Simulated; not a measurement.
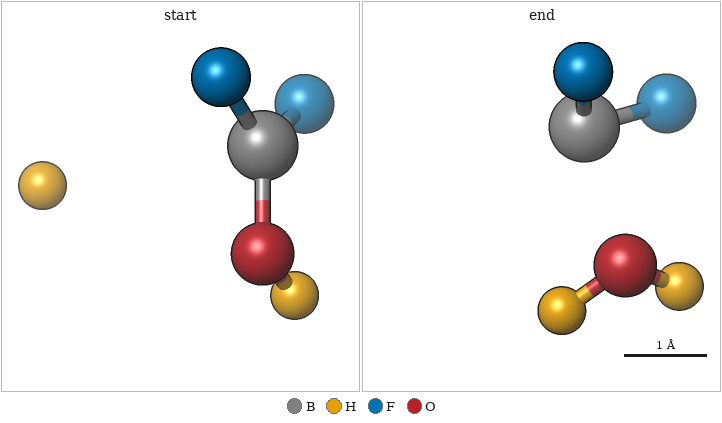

The two relaxed end points of a path for BH$_{2}$OF$_{2}$ (multiplicity 2), made up at the start of BHOF₂ and H. Style: ball-and-stick. Shown at a tilt.

These are results of UKS B3LYP-D4/cc-pVDZ, not measurements.

Run with 5 movable images; climbing image; force threshold 0.03 eV/Å; iteration limit 60.

Start:
```xyz
6

B     0.0169   -0.5995    0.6090
H     0.0692    2.3669    1.1405
F     1.0902   -0.5273   -0.1740
F    -1.1913   -0.5490    0.0313
O     0.1736   -0.7272    1.9423
H    -0.6731   -0.7650    2.4080
```

End:
```xyz
6

B    -0.0668   -0.2210    0.0681
H     0.0833    1.1689    1.8826
F     1.1311   -0.7423   -0.2682
F    -1.1170   -1.0856    0.1607
O     0.1395    0.1984    1.8500
H    -0.6845   -0.1196    2.2638
```

> What barrier does the band find between them, and by what path?

Forward barrier 135.6 kJ/mol, backward barrier 36.7 kJ/mol, with image 5 at the top; the reaction energy is +98.9 kJ/mol. Breaking: B1–O5 (1.35 → 1.64 at the top → 1.84 Å). Forming: H2–O5 (3.20 → 1.13 at the top → 0.97 Å). The band is converged. At the top, the vibrational analysis gives one imaginary mode (1178i cm⁻¹), as a transition state must have.

Energies of the converged images:

```
image  path (Å)  E (kJ/mol)
    0      0.00         0.0
    1      0.40         0.5
    2      0.80         5.5
    3      1.20        21.2
    4      1.61        62.8
    5      2.01       135.6
    6      2.73        98.9
```

The geometry at the top of the path:

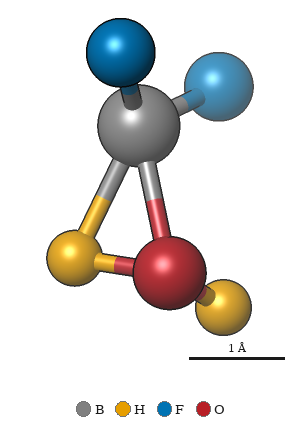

Limits of the set-up: the start holds two separate molecules, 3.0 Å apart at their closest, whose relative position is a soft coordinate.

Cost: 2.7 min on 2 threads of Arm Neoverse V1 (shared host), peak memory 0.15 GiB.
